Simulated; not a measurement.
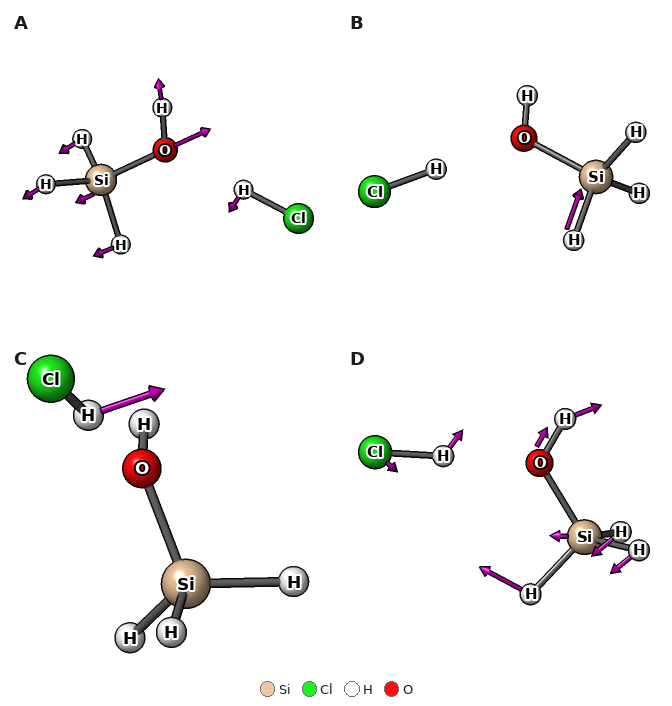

4 normal modes of one molecule or complex, as arrows. Harmonic vibrations computed with RKS PBE0-D4/def2-TZVP at a stationary point of the same level.

### Match the panels to the wavenumbers 44 cm⁻¹, 445 cm⁻¹, 857 cm⁻¹, 2275 cm⁻¹.

A: 857 cm⁻¹, O–Si stretching
B: 2275 cm⁻¹, Si–H stretching
C: 445 cm⁻¹
D: 44 cm⁻¹

Time and hardware: the PBE0-D4/def2-TZVP vibrational analysis behind this (8 atoms in its input) took 38 s on 2 threads (processor not recorded). The program was a development build.
